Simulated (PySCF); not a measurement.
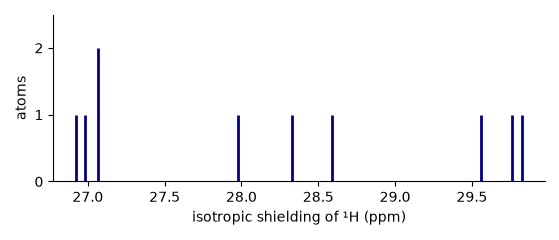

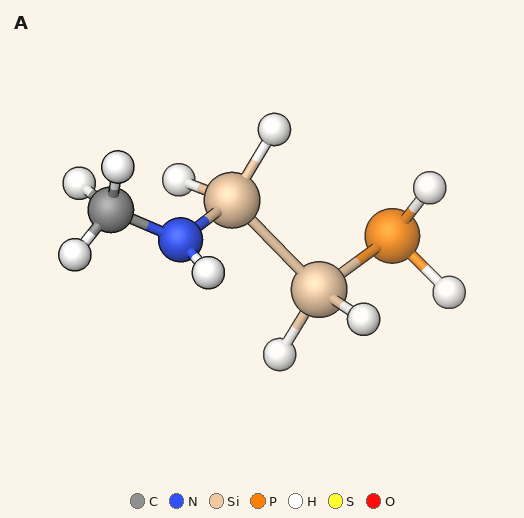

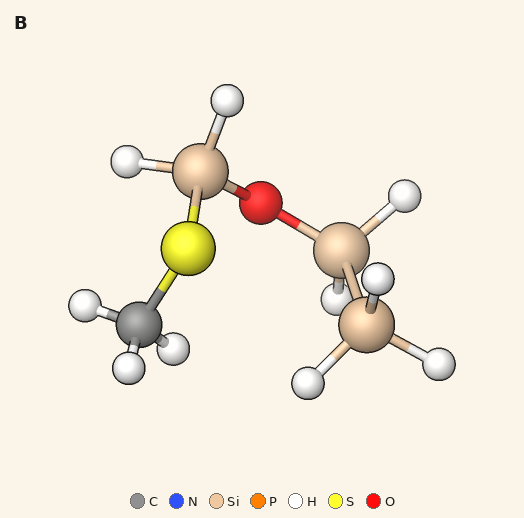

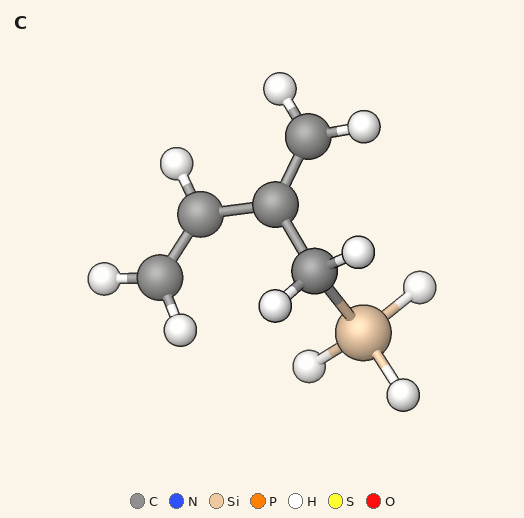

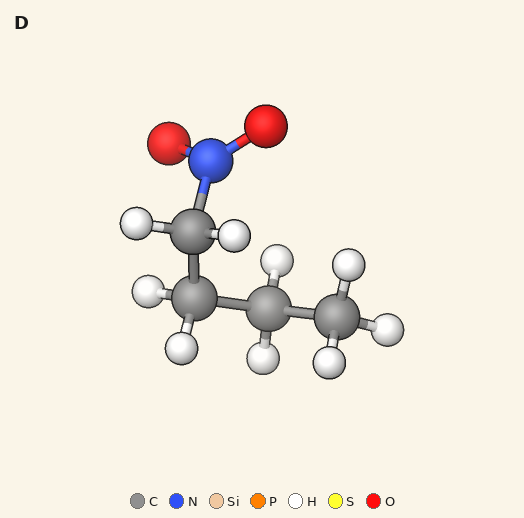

The sticks are computed shieldings of one of the molecules, for one fixed geometry (PBE0-D3(BJ)/def2-SVP) without averaging over rotations. Low shielding means a high chemical shift. Method: GIAO HF/pcSseg-1 NMR shielding, non-relativistic, gas phase (PySCF 2.14.0).

Which molecule gives this pattern?

B, `CS[SiH2]O[SiH2][SiH3]`. Its 10 H atoms give lines at 26.92, 26.98, 27.07 (2 atoms), 27.98, 28.33, 28.59, 29.56, 29.76, 29.83 ppm.

Cost: 4 timed runs behind this (HF/pcSseg-1 NMR shielding; inputs of 15 to 16 atoms) needed 8.1 to 18 s of wall time each, on one thread (processor not recorded).
